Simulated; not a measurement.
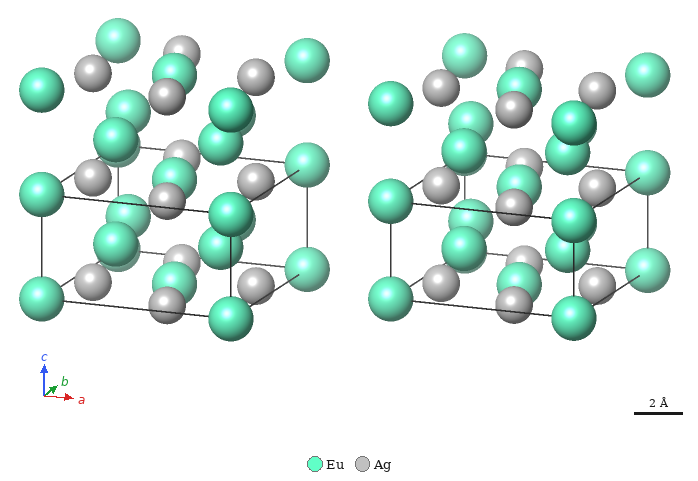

Two geometries of crystalline Eu$_{3}$Ag$_{2}$ (a generated structure, set up in P4/mbm), drawn at one scale. One is the start of a relaxation, the other its converged end. A spheres-only model of the cell of the calculation, repeated 1 × 1 × 2 with one cell outlined, seen slightly off an axis.

These are results of DFT PBEsol, scalar-relativistic, plane waves, PAW, not measurements. (plane-wave cutoff 420 eV; k-point mesh 4 × 4 × 8; occupations gaussian; smearing width 0.05 eV; collinear spin; cell and atoms relaxed; force threshold 0.005 eV/Å; at most 80 steps)

> Which one is relaxed?

The right one is the relaxed one. The energy falls by 0.624 eV per cell of the calculation in 5 accepted moves (6 points after the start). Largest force component: 0.2 eV/Å at the start, 0.00053 eV/Å at the end. The pressure goes from −3.45 to −0.03 GPa. The SCF was repeated once at an unchanged geometry on a basis and grid sized afresh for the cell, which shifted the energy by 16.6 meV per cell of the calculation at most. The largest moves relative to the cell, 0.17 Å, are those of Eu atoms. By element the largest moves are Eu 0.17 Å, Ag 0.09 Å. Cell: a = b 8.507 → 8.235 Å (−3.2 %), c 4.511 → 4.218 Å (−6.5 %). Volume −12.4 %. Near-neighbour distances that change, for instance: Ag–Eu 3.440 → 3.216 Å, Ag–Eu 3.413 → 3.263 Å, Ag–Eu 3.316 → 3.217 Å, Ag–Ag 2.789 → 2.877 Å. Bond angles that change, for instance: Ag–Eu–Ag 100.9° → 105.1°, Ag–Eu–Ag 85.7° → 81.9°, Ag–Eu–Ag 155.9° → 152.8°. The space group stays P4/mbm (No. 127). Cost: 5.3 min on 8 threads of Arm Neoverse V2 (shared host), peak memory 3 GiB.

Limits of the set-up: 4f states are treated without a Hubbard U.
